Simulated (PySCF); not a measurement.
# Frequency calculation of BH$_{3}$

BH$_{3}$, computed with RKS PBE0-D4/def2-TZVP, density fitting (PySCF 2.14.0).

The geometry comes from this level: PBE0-D4/def2-TZVP.

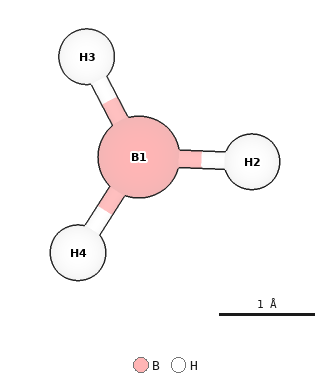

**Figure 1.** The structure (ball-and-stick view, seen on its broad side; atoms are numbered from 1 in the order of the input).

**Input file**
```python
import json, numpy as np
from pyscf import gto, scf, dft, mp, cc
EV, BOHR = 27.211386245988, 0.529177210903
mol = gto.M(atom="""
B -0.794283 -0.186534 -1.279693
H -0.725303 0.949081 -1.640329
H 0.043760 -0.969455 -1.609962
H -1.701355 -0.539196 -0.588893
""", basis="def2-tzvp", charge=0, spin=0, max_memory=7225, verbose=0)
def mean_field(mol, dm=None):
    mf = dft.RKS(mol, xc="pbe0").density_fit()
    mf.conv_tol = 1e-9; mf.grids.level = 4
    mf.kernel(dm0=dm)
    if not mf.converged: mf = mf.newton().run(mf.mo_coeff, mf.mo_occ)
    assert mf.converged
    return mf
def d4(mol):
    from pyscf.dispersion.dftd4 import DFTD4Dispersion
    real = gto.M(atom=[(mol.atom_pure_symbol(i), mol.atom_coord(i)) for i in range(4)], unit='B', charge=mol.charge, spin=None, basis='def2-svp', verbose=0)
    r = DFTD4Dispersion(real, xc="pbe0", atm=True).get_dispersion(grad=True); return r["energy"], r["gradient"]
def energy_and_gradient(mol, dm=None):
    mf = mean_field(mol, dm); e, g = d4(mol)
    return mf, (mf.e_tot + e) * EV, (mf.nuc_grad_method().kernel()[:4] + g) * EV / BOHR
out = {}
from pyscf.hessian import thermo
mf = mean_field(mol); n = mol.natm; h = mf.Hessian().kernel(); x0 = mol.atom_coords()
for i in range(n):
    for a in range(3):
        g = []
        for s in (1, -1):
            x = x0.copy(); x[i, a] += s * 0.005; g.append(d4(mol.set_geom_(x, unit='B', inplace=False))[1])
        h[i, :, a, :] += (g[0] - g[1]) / 0.01
for i in range(n): h[i, i] -= h[i].sum(0)  # translational sum rule: the analytic Hessian lacks the grid's response
w = thermo.harmonic_analysis(mol, h, imaginary_freq=False)['freq_wavenumber']; r = w[w > 0] * 1.239842e-4; T = [298.15, 498.15, 698.15, 898.15]
print("Vibrations: " + " ".join(f"{a:.2f}" for a in w) + f" cm⁻¹, zero-point energy {r.sum() / 2:.6f} eV")
A = [r.sum() / 2 + 8.617333e-5 * t * np.log(1 - np.exp(-r / 8.617333e-5 / t)).sum() for t in T]
out.update(energy=(mf.e_tot + d4(mol)[0]) * EV, converged=True, hessian=(h.transpose(0, 2, 1, 3).reshape(3 * n, -1) * EV / BOHR**2).round(5).tolist(), temperatures=T, free_energy=A)
out['s2'] = mf.spin_square()[0]; out['nelec'] = mol.nelec
print(f"Total energy {out['energy']:.6f} eV, <S^2> {out['s2']:.4f}")
json.dump(out, open("out.json", "w"), default=float)
```

Run on 4 threads of AMD EPYC, 163 GiB of memory available, shared host.

Command:
```bash
OMP_NUM_THREADS=4 python run.py
```

**Log**
```
Vibrations: 1147.25 1189.91 1189.95 2555.99 2696.09 2696.28 cm⁻¹, zero-point energy 0.711388 eV
Total energy -722.906479 eV, <S^2> 0.0000
```

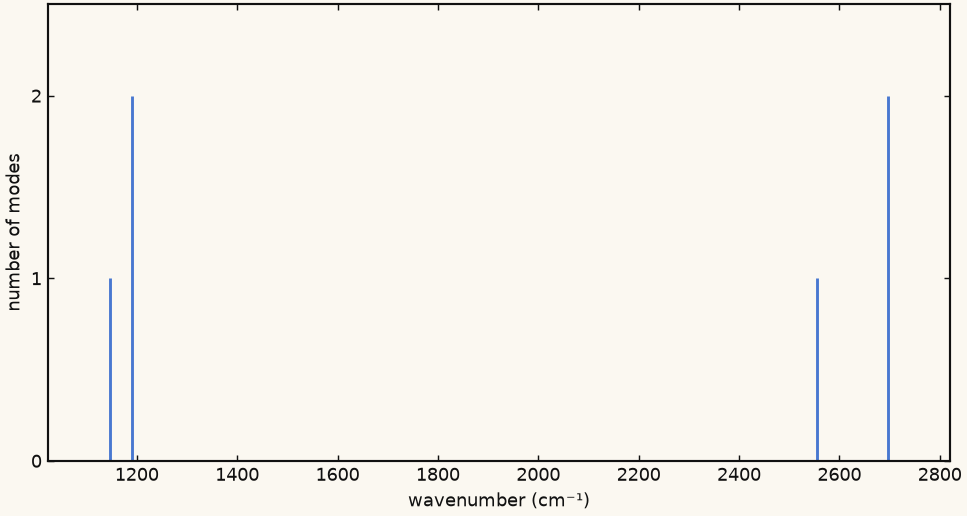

**Figure 2.** Harmonic vibrational wavenumbers from the force constants; neighbouring modes closer than 7 cm⁻¹ are counted in one stick. 6 modes from 1147 to 2696 cm⁻¹, none imaginary.

**Summary**

```tsv
quantity	value
outcome	converged
total energy	−722.9065 eV
wall time	8.1 s (CPU time 26 s)
peak memory	0.71 GiB
```
